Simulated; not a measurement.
# AlPt3C (Pm-3m): a soft mode frozen in, part 2 of 3

Which phase does AlPt3C (Pm-3m) fall into along its unstable mode, and how much energy does it gain?

DFT PBEsol, scalar-relativistic, plane waves, PAW; PAW set soft_1.

So far, highest frequency on the path or at a solved wavevector (cm⁻¹): step 2 (phonons on a q mesh) 684. Also lowest frequency on the path (cm⁻¹): step 2 -122.

## 4. The mode frozen in, largest atomic shift 0.45 Å

The atoms are moved along the unstable eigenvector, the largest shift by 0.45 Å, with the cell fixed.

Contents of input.yaml:

```yaml
crystal:
  lattice:
    - [-4.1327502067, 0.0, 0.0]
    - [0.0, -4.1327502067, -4.1327502067]
    - [0.0, -4.1327502067, 4.1327502067]
  atoms:
    - { symbol: Al, position: [1.0, 1.0, 0.0] }
    - { symbol: Al, position: [1.0, 0.5, 0.5] }
    - { symbol: Pt, position: [0.0, 0.0, 0.5] }
    - { symbol: Pt, position: [0.0, 0.5, 0.0] }
    - { symbol: Pt, position: [0.6088863293, 0.25, 0.75] }
    - { symbol: Pt, position: [0.3911136707, 0.75, 0.25] }
    - { symbol: Pt, position: [0.3911136707, 0.25, 0.25] }
    - { symbol: Pt, position: [0.6088863293, 0.75, 0.75] }
    - { symbol: C, position: [0.5, 0.0, 0.5] }
    - { symbol: C, position: [0.5, 0.5, 0.0] }
kpoints:
  mp_grid: { grid: [10, 6, 6] }
hamiltonian:
  xc: pbesol
  pseudopotentials: { kind: paw, paw: { folder: soft_1 }, xc_functional: pbe }
scf:
  occupations: { method: methfessel_paxton, width: 0.2 }
output:
  forces: true
  stress: true
  eigenvalues: true
```

Command:

```
> dft run input.yaml --threads 4 --pin off --max-ram 10240MiB --backend cpu --events-out ev --progress --plain --runs-dir out
```

Numbers of over 12 decimals in the logs are rounded to 6 here.

Log:

```text
[...]
Crystal: 10 atoms, lattice volume = 141.172 Å³
Basis set: ecut = 420 eV, 2729 PW (Γ), exchange–correlation on 60×80×80 points (8 copies of the dense FFT grid, shifted against one another)
Bands: 74, of which v1, the nominal top of the filled ones, is band 61 counted from 1 (60 counted from 0)
Symmetry: 8 space group operations
[...]
k-points: 96 of 360
[...]
k-point 0: bands = [... 57 lower, 16.7421, 16.9956, 17.1587, 17.4243, 17.5910, 17.7157, 20.0993, 20.5330, ... 9 higher]
  k-point 1: bands = [... 57 lower, 16.7793, 17.3477, 17.3637, 17.3885, 17.4266, 17.7236, 19.7594, 20.7404, ... 9 higher]
  k-point 2: bands = [... 57 lower, 17.0003, 17.0028, 17.2970, 17.6312, 17.7393, 18.2239, 19.4238, 20.5516, ... 9 higher]
  k-point 95: bands = [... 57 lower, 16.4825, 17.0380, 17.0380, 17.4844, 17.4844, 19.9521, 19.9521, 20.8677, ... 9 higher]
[key lines of the parts left out:]
SCF converged after 8 iterations
Free energy (F): -75854.052747 eV
Fermi energy:    18.175422 eV
P = ⅓ Tr σ = 3.9460 GPa (39.460 kbar)
```

It took 8.4 s on 4 threads of Intel Xeon Platinum 8488C (Sapphire Rapids), shared host; peak memory 1 GiB; 32 s of CPU time.

Numbers from this step:

- pressure: 3.946 GPa
- energy from the undistorted cell: -115.1 meV/atom

The energy, extrapolated to zero smearing, is -115.12 meV/atom against the undistorted cell.

The run ends at a pressure of 3.95 GPa, with forces up to 0.60 eV/Å.

## 5. Energy along the mode, all amplitudes (two of the runs are shown above)

An imaginary frequency means negative curvature, so the energy should fall and then rise again as anharmonic terms take over.

This step gave:

| Item | Value |
| --- | --- |
| depth at the lowest point sampled | 115.1 meV/atom |
| largest atomic shift at that point | 0.45 Å |

Energy from the parent against largest atomic shift:

| largest atomic shift (Å) | energy from the parent (meV/atom) |
| --- | --- |
| 0.000 | 0 |
| 0.040 | -3.23 |
| 0.080 | -12.5 |
| 0.140 | -35.0 |
| 0.220 | -72.3 |
| 0.320 | -111 |
| 0.450 | -115 |
| 0.600 | -21.1 |

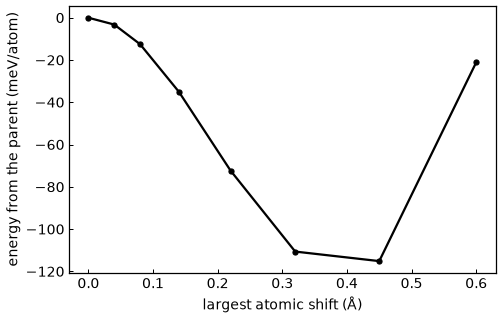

Energy from the parent, plotted against largest atomic shift.

Displacement at unit largest shift by atom:

| atom | x (Å) | y (Å) | z (Å) | size |
| --- | --- | --- | --- | --- |
| Al1 | 0.00 | 0.00 | 0.00 | 0.00 |
| Al2 | 0.00 | 0.00 | 0.00 | 0.00 |
| Pt3 | 0.00 | 0.00 | 0.00 | 0.00 |
| Pt4 | 0.00 | 0.00 | 0.00 | 0.00 |
| Pt5 | -1.00 | 0.00 | 0.00 | 1.00 |
| Pt6 | 1.00 | 0.00 | 0.00 | 1.00 |
| Pt7 | 1.00 | 0.00 | 0.00 | 1.00 |
| Pt8 | -1.00 | 0.00 | 0.00 | 1.00 |
| C9 | 0.00 | 0.00 | 0.00 | 0.00 |
| C10 | 0.00 | 0.00 | 0.00 | 0.00 |

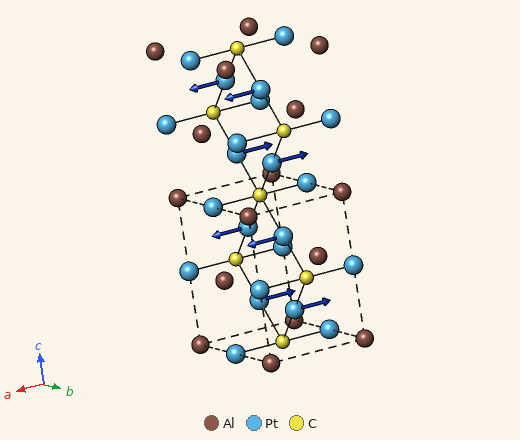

Displacement at unit largest shift as arrows, the longest 1 Å. 1×1×2 cells are drawn. Some periodic images of atoms are drawn too.

The lowest of the steps tried is at 0.45 Å, 115 meV/atom below the parent; the bottom of the well need not coincide with a step.

## 6. Relaxation from the frozen mode

Starting from the lowest point found, all atoms and the cell are let go, so that strain and other modes of the same symmetry can join in.

Edit input.yaml of step 4 so:

```diff
@@ -27 +27,6 @@
   eigenvalues: true
+relax:
+  adjacent_minimum: "off"
+  f_tol: 0.002
+  max_steps: 120
+  cell: { stress_tol: 0.03 }
```

Log:

```text
[...]
Crystal: 10 atoms, lattice volume = 141.172 Å³
Basis set: ecut = 420 eV, 2729 PW (Γ), exchange–correlation on 60×80×80 points (8 copies of the dense FFT grid, shifted against one another)
Bands: 74, of which v1, the nominal top of the filled ones, is band 61 counted from 1 (60 counted from 0)
Symmetry: 8 space group operations
[...]
k-points: 96 of 360
[...]
SCF iter   1: F=—  HF=-75858.469822 eV  |F-HF|=—  |Δ(HF+E_count)|=         —  Δρ=1.04e-1  dr2=1.73e1  ethr=3.10e-3  ⟨swp⟩=5.0  Hψ=24124  notcnv=0
[...]
SCF iter   8: F=-75854.052747 eV  HF=-75854.052747 eV  |F-HF|=1.87e-8  |Δ(HF+E_count)|=   1.39e-7  S|Δr|=    0.00e0  Δρ=4.35e-6  dr2=3.80e-8  ethr=8.20e-11  ⟨swp⟩=9.9  Hψ=28410  notcnv=0
SCF 1 converged in 8 iterations: F = -75854.052747 eV  dr2 = 3.80e-8
[...]
relax step   1: F+E_penalty+E_count = -75854.05274734 eV  Δ(F+E_penalty+E_count) = +0.000e0 eV  max|allowed force component| = 6.024e-1 eV/Å  Δτ_max = 0.0000 Å  P = +3.946 GPa  Ω = 141.172 Å³  (8 SCF iters, dr2 threshold 1.00e-7 eV, accepted)
Crystal: 10 atoms, lattice volume = 143.735 Å³
Basis set: ecut = 420 eV, 2807 PW (Γ), exchange–correlation on 60×80×80 points (8 copies of the dense FFT grid, shifted against one another)
[...]
iter 1 solved again at ethr=4.32e-5 eV; its pass at ethr=3.10e-3 eV (dr2=5.27e-2 eV) is discarded
[...]
SCF iter   6: F=-75854.272885 eV  HF=-75854.272886 eV  |F-HF|=5.63e-8  |Δ(HF+E_count)|=   3.35e-7  S|Δr|=    0.00e0  Δρ=7.69e-6  dr2=1.23e-7  ethr=8.20e-10  ⟨swp⟩=5.1  Hψ=25596  notcnv=0
SCF 2 converged in 6 iterations: F = -75854.272885 eV  dr2 = 1.23e-7
relax step   2: F+E_penalty+E_count = -75854.27288548 eV  Δ(F+E_penalty+E_count) = -2.201e-1 eV  max|allowed force component| = 1.397e-1 eV/Å  Δτ_max = 0.0458 Å  P = -2.113 GPa  Ω = 143.735 Å³  energy of the carried Pulay correction = -1.791e-3 eV  (6 SCF iters, dr2 threshold 1.00e-6 eV, accepted)
Crystal: 10 atoms, lattice volume = 142.696 Å³
Basis set: ecut = 420 eV, 2805 PW (Γ), exchange–correlation on 60×80×80 points (8 copies of the dense FFT grid, shifted against one another)
[...]
SCF iter   6: F=-75854.408241 eV  HF=-75854.408241 eV  |F-HF|=3.49e-8  |Δ(HF+E_count)|=   2.38e-7  S|Δr|=    0.00e0  Δρ=6.34e-6  dr2=7.72e-8  ethr=8.20e-10  ⟨swp⟩=5.1  Hψ=24463  notcnv=0
SCF 3 converged in 6 iterations: F = -75854.408241 eV  dr2 = 7.72e-8
relax step   3: F+E_penalty+E_count = -75854.40824099 eV  Δ(F+E_penalty+E_count) = -1.354e-1 eV  max|allowed force component| = 3.418e-1 eV/Å  Δτ_max = 0.0041 Å  P = -0.702 GPa  Ω = 142.696 Å³  energy of the carried Pulay correction = -1.069e-3 eV  (6 SCF iters, dr2 threshold 1.00e-6 eV, accepted)
[... from here on, the SCF cycles and remarks between the steps are left out ...]
relax step   4: F+E_penalty+E_count = -75854.43160893 eV  Δ(F+E_penalty+E_count) = -2.337e-2 eV  max|allowed force component| = 1.198e-1 eV/Å  Δτ_max = 0.0440 Å  P = -0.103 GPa  Ω = 143.077 Å³  energy of the carried Pulay correction = -1.334e-3 eV  (6 SCF iters, dr2 threshold 1.00e-6 eV, accepted)
relax step   5: F+E_penalty+E_count = -75854.45223789 eV  Δ(F+E_penalty+E_count) = -2.063e-2 eV  max|allowed force component| = 7.161e-2 eV/Å  Δτ_max = 0.0044 Å  P = -0.545 GPa  Ω = 143.283 Å³  energy of the carried Pulay correction = -1.477e-3 eV  (5 SCF iters, dr2 threshold 1.00e-6 eV, accepted)
relax step   6: F+E_penalty+E_count = -75854.45692205 eV  Δ(F+E_penalty+E_count) = -4.684e-3 eV  max|allowed force component| = 1.761e-2 eV/Å  Δτ_max = 0.0082 Å  P = +0.110 GPa  Ω = 142.735 Å³  energy of the carried Pulay correction = -1.096e-3 eV  (5 SCF iters, dr2 threshold 1.00e-6 eV, accepted)
relax step   7: F+E_penalty+E_count = -75854.45710410 eV  Δ(F+E_penalty+E_count) = -1.820e-4 eV  max|allowed force component| = 7.098e-4 eV/Å  Δτ_max = 0.0012 Å  P = +0.032 GPa  Ω = 142.789 Å³  energy of the carried Pulay correction = -1.133e-3 eV  (4 SCF iters, dr2 threshold 1.00e-7 eV, accepted)
relax step   8: F+E_penalty+E_count = -75854.45709373 eV  Δ(F+E_penalty+E_count) = +1.036e-5 eV  max|allowed force component| = 2.047e-4 eV/Å  Δτ_max = 0.0000 Å  P = -0.003 GPa  Ω = 142.809 Å³  energy of the carried Pulay correction = -1.148e-3 eV  (4 SCF iters, dr2 threshold 5.48e-9 eV, accepted)
relax step   9: F+E_penalty+E_count = -75854.46263367 eV  Δ(F+E_penalty+E_count) = -5.540e-3 eV  max|allowed force component| = 7.210e-4 eV/Å  Δτ_max = 0.0000 Å  P = +0.032 GPa  Ω = 142.809 Å³  stress off target by 9.71e-2 GPa  SCF on the basis re-selected at this cell (its energy is not comparable with the rows above)  (6 SCF iters)
relax step  10: F+E_penalty+E_count = -75854.46267477 eV  Δ(F+E_penalty+E_count) = -4.111e-5 eV  max|allowed force component| = 5.087e-4 eV/Å  Δτ_max = 0.0005 Å  P = +0.001 GPa  Ω = 142.836 Å³  energy of the carried Pulay correction = -2.328e-5 eV  (4 SCF iters, dr2 threshold 2.35e-8 eV, accepted)
[...]
SCF iter   5: F=-75854.462720 eV  HF=-75854.462720 eV  |F-HF|=0.00e0  |Δ(HF+E_count)|=  2.91e-11  S|Δr|=    0.00e0  Δρ=1.14e-7  dr2=5.13e-12  ethr=1.00e-12  ⟨swp⟩=3.2  Hψ=26103  notcnv=0
SCF 11 converged in 5 iterations: F = -75854.462720 eV  dr2 = 5.13e-12
relax step  11: F+E_penalty+E_count = -75854.46272046 eV  Δ(F+E_penalty+E_count) = -4.568e-5 eV  max|allowed force component| = 5.164e-4 eV/Å  Δτ_max = 0.0000 Å  P = +0.001 GPa  Ω = 142.836 Å³  stress off target by 5.98e-3 GPa  SCF on the basis re-selected at this cell (its energy is not comparable with the rows above)  (5 SCF iters)
[...]
SCF converged after 5 iterations
[...]
Free energy (F): -75854.462720 eV
[...]
Internal energy: -75854.457787 eV  (E = F + TS)
E sigma→0 (E₀):  -75854.461487 eV
Entropy (-TS):   -0.004933 eV (-0.493 meV/atom)
Fermi energy:    17.744205 eV
[...]
--- Forces (eV/Å), atoms counted from 1 ---
  atom   1  Al     0.00000000     0.00000000     0.00000000
  atom   2  Al    -0.00000000     0.00000000     0.00000000
  atom   3  Pt     0.00000000    -0.00000000    -0.00000000
  atom   4  Pt    -0.00000000     0.00000000    -0.00000000
  atom   5  Pt    -0.00051641     0.00000000     0.00000000
  atom   6  Pt     0.00051641     0.00000000    -0.00000000
  atom   7  Pt     0.00051641     0.00000000    -0.00000000
  atom   8  Pt    -0.00051641    -0.00000000     0.00000000
  atom   9  C      0.00000000     0.00000000     0.00000000
  atom  10  C      0.00000000    -0.00000000     0.00000000
  max |Σ_I F_I| component: 3.47e-18 eV/Å
--- Stress (GPa, compression-positive) ---
        0.000231       0.000000      -0.000000
        0.000000       0.001833       0.004147
       -0.000000       0.004147       0.001833
  P = ⅓ Tr σ = 0.0013 GPa (0.013 kbar)
--- Band table (eV; the first three rows and the last of 96) ---
  k-point 0: bands = [... 57 lower, 16.4145, 16.5406, 16.6138, 17.1180, 17.2352, 17.5435, 19.2326, 19.9074, ... 9 higher]
  k-point 1: bands = [... 57 lower, 16.4484, 16.5394, 16.7281, 17.0158, 17.1190, 18.0621, 19.0701, 20.1987, ... 9 higher]
  k-point 2: bands = [... 57 lower, 16.4698, 16.5313, 16.8026, 16.8112, 16.8194, 18.9040, 19.0159, 20.0907, ... 9 higher]
  k-point 95: bands = [... 57 lower, 16.4292, 16.6009, 16.6009, 17.0006, 17.0006, 19.7047, 19.7047, 20.2511, ... 9 higher]
--- Relaxed structure (9 steps of the walk, 9 accepted, 2 SCFs on fresh bases) ---
  F+E_penalty+E_count = -75854.46272046 eV   max|allowed force component| = 5.164e-4 eV/Å   (the final SCF, on the basis selected at the relaxed cell)
  cell:  # Å, volume = 142.8358 Å³
    - [-4.302695, 0, 0]
    - [0, -4.383881, -4.383881]
    - [0, -3.786236, 3.786236]
  atoms:
    - { symbol: Al, position: [1.0, 1.0, 0.0] }
    - { symbol: Al, position: [1.0, 0.5, 0.5] }
    - { symbol: Pt, position: [-1.5740639306887699e-19, 0.0, 0.5] }
    - { symbol: Pt, position: [-1.5740639306887694e-19, 0.5, 0.0] }
    - { symbol: Pt, position: [0.606950, 0.250000, 0.75] }
    - { symbol: Pt, position: [0.393050, 0.750000, 0.250000] }
    - { symbol: Pt, position: [0.393050, 0.25, 0.25] }
    - { symbol: Pt, position: [0.606950, 0.75, 0.75] }
    - { symbol: C, position: [0.5, 0.0, 0.5] }
    - { symbol: C, position: [0.5, 0.5, 0.0] }
```

The job ended after 95 s (4 threads; peak memory 1.1 GiB; 6.1 min of CPU time).

The steps of the relaxation:

| step | energy less that of the first step (eV) | largest force component (eV/Å) | pressure (GPa) | volume (Å³) |
| --- | --- | --- | --- | --- |
| 1 | 0.0000 | 0.6024 | 3.95 | 141.17 |
| 2 | -0.2201 | 0.1397 | -2.11 | 143.74 |
| 3 | -0.3555 | 0.3418 | -0.70 | 142.70 |
| 4 | -0.3789 | 0.1198 | -0.10 | 143.08 |
| 5 | -0.3995 | 0.0716 | -0.54 | 143.28 |
| 6 | -0.4042 | 0.0176 | 0.11 | 142.74 |
| 7 | -0.4044 | 0.0007 | 0.03 | 142.79 |
| 8 | -0.4043 | 0.0002 | 0.00 | 142.81 |
| 9* | -0.4099 | 0.0007 | 0.03 | 142.81 |
| 10 | -0.4099 | 0.0005 | 0.00 | 142.84 |
| 11* | -0.4100 | 0.0005 | 0.00 | 142.84 |

Relaxation steps marked * repeat the geometry before them on a plane-wave basis chosen anew for their cell, so energy and pressure can jump there.

Forces are held to the 8 operations that the run works with; a distortion that breaks them can't arise in this run.

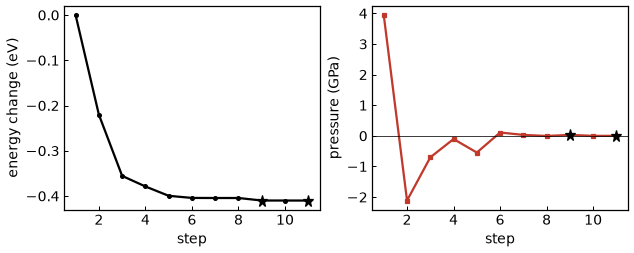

Energy and pressure along the relaxation. Stars mark steps on a basis chosen anew.

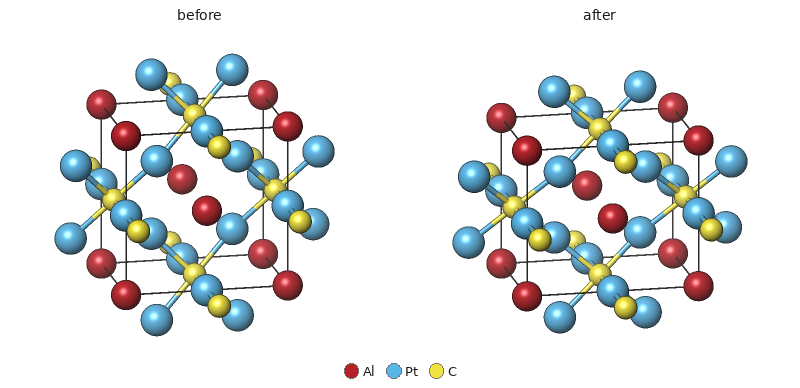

Before and after, at one scale.

| cell as run | before | after | change |
| --- | --- | --- | --- |
| a (Å) | 4.133 | 4.303 | +4.1 % |
| b (Å) | 5.845 | 6.200 | +6.1 % |
| c (Å) | 5.845 | 5.355 | -8.4 % |
| volume (Å³/atom) | 14.12 | 14.28 | +1.2 % |

This step gave:

* pressure: 0.001299 GPa
* volume per atom: 14.28 Å³

The distorted start has space group Pmna; the relaxation ends in Pmna.

## 7. The new phase in its own primitive cell

The relaxed structure is symmetrised, reduced to its primitive cell and relaxed tightly, as its phonons need.

input.yaml, the sections that differ from step 6:

```yaml
crystal:
  lattice:
    - [6.1997438918, 0.0, 0.0]
    - [0.0, 4.3026952023, 0.0]
    - [0.0, 0.0, 5.3545462022]
  atoms:
    - { symbol: Al, position: [0.0, 0.0, 0.0] }
    - { symbol: Al, position: [0.5, 0.0, 0.5] }
    - { symbol: Pt, position: [0.0, 0.0, 0.5] }
    - { symbol: Pt, position: [0.5, 0.0, 0.0] }
    - { symbol: Pt, position: [0.75, 0.3930498234, 0.25] }
    - { symbol: Pt, position: [0.25, 0.6069501766, 0.75] }
    - { symbol: Pt, position: [0.75, 0.6069501766, 0.75] }
    - { symbol: Pt, position: [0.25, 0.3930498234, 0.25] }
    - { symbol: C, position: [0.0, 0.5, 0.5] }
    - { symbol: C, position: [0.5, 0.5, 0.0] }
kpoints:
  mp_grid: { grid: [6, 8, 8] }
relax:
  adjacent_minimum: "off"
  f_tol: 0.001
  max_steps: 60
  cell: { stress_tol: 0.01 }
# hamiltonian, scf, output: as in step 6
```

Log:

```text
[...]
Crystal: 10 atoms, lattice volume = 142.836 Å³
Basis set: ecut = 420 eV, 2795 PW (Γ), exchange–correlation on 90×60×72 points (8 copies of the dense FFT grid, shifted against one another)
Bands: 74, of which v1, the nominal top of the filled ones, is band 61 counted from 1 (60 counted from 0)
Symmetry: 8 space group operations
[...]
k-points: 100 of 384
[...]
atoms:
    - { symbol: Al, position: [0, 0, 0] }
    - { symbol: Al, position: [0.5, 0, 0.5] }
    - { symbol: Pt, position: [0, 0, 0.5] }
    - { symbol: Pt, position: [0.5, 0, 0] }
    - { symbol: Pt, position: [0.75, 0.393435, 0.25] }
    - { symbol: Pt, position: [0.25, 0.606565, 0.750000] }
    - { symbol: Pt, position: [0.75, 0.606565, 0.750000] }
    - { symbol: Pt, position: [0.25, 0.393435, 0.25] }
    - { symbol: C, position: [0, 0.5, 0.5] }
    - { symbol: C, position: [0.5, 0.5, 0] }
[key lines of the parts left out:]
SCF converged after 6 iterations
Free energy (F): -75854.465986 eV
Fermi energy:    17.752845 eV
P = ⅓ Tr σ = 0.0001 GPa (0.001 kbar)
```

Elapsed: 55 s, on 4 threads; peak memory 1.1 GiB.

Relaxation path:

| step | energy less that of the first step (eV) | largest force component (eV/Å) | pressure (GPa) | volume (Å³) |
| --- | --- | --- | --- | --- |
| 1 | 0.0000 | 0.0228 | -0.01 | 142.84 |
| 2 | -0.0002 | 0.0015 | -0.02 | 142.82 |
| 3 | -0.0002 | 0.0017 | 0.01 | 142.81 |
| 4 | -0.0002 | 0.0005 | -0.04 | 142.85 |
| 5 | -0.0002 | 0.0001 | 0.00 | 142.82 |
| 6* | -0.0002 | 0.0001 | 0.00 | 142.82 |

Relaxation steps marked * repeat the geometry before them on a plane-wave basis chosen anew for their cell, so energy and pressure can jump there.

Forces are held to the 8 operations that the run works with; a distortion that breaks them can't arise in this run.

| conventional cell, symmetrised | before | after | change |
| --- | --- | --- | --- |
| a (Å) | 6.200 | 6.192 | -0.1 % |
| b (Å) | 4.303 | 4.308 | +0.1 % |
| c (Å) | 5.355 | 5.354 | -0.0 % |
| volume (Å³/atom) | 14.28 | 14.28 | -0.0 % |

This step gave:

```
pressure : 7.96e-5 GPa
```

The largest force component left is 0.12 meV/Å and the pressure is 0.000 GPa, within the tolerances set. The cell now holds 14.28 Å³/atom.

(Continued in part 3 of 3.)

[Logs are printed without paths, hosts, clocks, repeated set-up lines and the standing remarks that a program may print on its own settings, such as how far it seeks lower states.]

[Hosts, paths, dates, database ids (printed as entryN), source tags and the programs' standing remarks are cut or masked in the printed files.]
